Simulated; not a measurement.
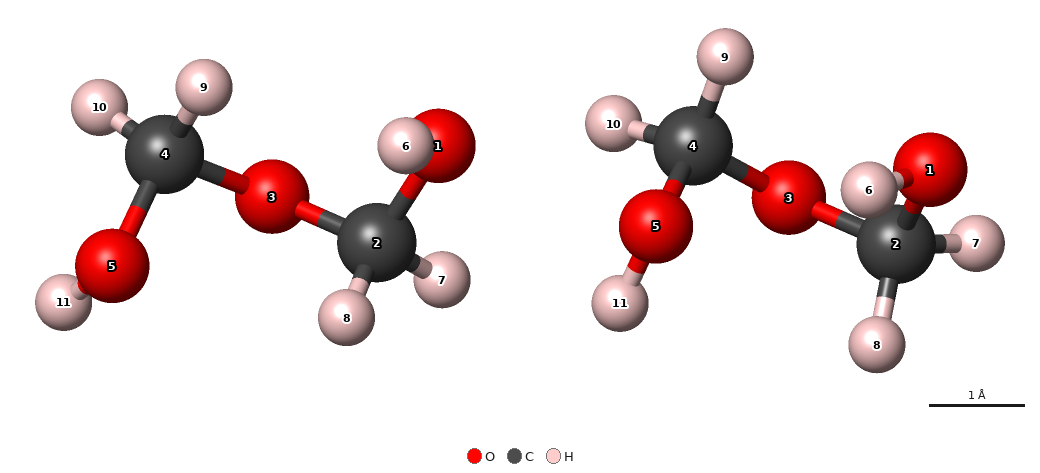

Two geometries of C₂H₆O₃ (coarse preliminary run), drawn at one scale. One is the start of a relaxation, the other its converged end. Style: ball-and-stick. Shown at a tilt.

Level of theory: RKS PBE-D4/def2-SVP. Set-up: force threshold 0.03 eV/Å; at most 200 steps.

Q: Which of the two is the end point?

A: The right one is the relaxed one. The start comes from a force field. Over 15 accepted moves (17 points after the start) the energy falls by 55.1 kJ/mol. The largest force component goes from 6.2 to 0.015 eV/Å. The line search rejected the trial steps at points 9, 10 of the run, counted from 0. The forces were under the threshold at step 11 (counted from 0), but the run went on from there. H6 moves most after the best rigid fit: 0.76 Å. By element the largest moves are H 0.76 Å, O 0.58 Å, C 0.16 Å. Some distances before and after: C4–H10 1.024 → 1.114 Å, O1–H6 1.036 → 0.979 Å, C2–O3 1.389 → 1.434 Å, C2–H8 1.080 → 1.119 Å. Bond angles that change, for instance: O3–C4–H10 111.8° → 105.1°, O3–C4–O5 106.9° → 113.5°, C4–O5–H11 101.5° → 107.4°. Among other motions, groups turn about C2–O3 by about 30°. Cost: 17 s on 4 threads of Arm Neoverse V1, with other jobs on the host.
